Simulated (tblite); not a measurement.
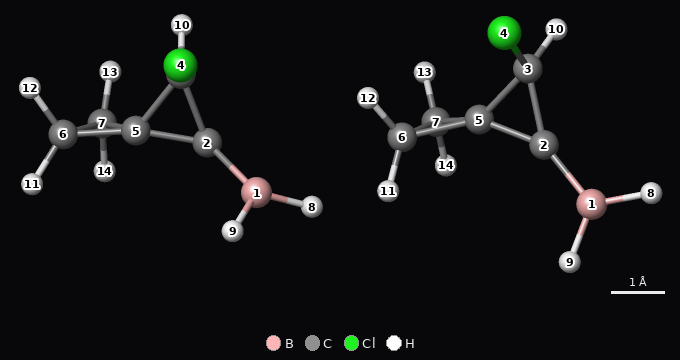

Two geometries of C5H7BCl (multiplicity 2), drawn at one scale. One is the start of a relaxation, the other its converged end. Style: ball-and-stick. Shown at a tilt.

The calculation used GFN2-xTB geometry optimisation, gas phase in tblite 0.8.0. 

### Which of the two is the end point?

The right one is the relaxed one. The energy falls by 183.8 kJ/mol in 66 geometry steps. The atom that moves furthest after the best rigid fit is H9 (1.03 Å). Largest moves by element: H 1.03 Å, Cl 0.73 Å, C 0.45 Å, B 0.25 Å. Near-neighbour distances that change, for instance: C5–C6 1.379 → 1.501 Å, B1–C2 1.576 → 1.485 Å, C2–C5 1.373 → 1.428 Å, C6–H11 1.122 → 1.080 Å. Among the angles between lasting bonds that change: B1–C2–C3 119.4° → 148.1°, C2–C5–C6 166.1° → 138.0°, C2–C5–C7 113.8° → 141.4°. Cost: 0.31 s on 1 thread of Arm Neoverse V2, with other jobs on the host.
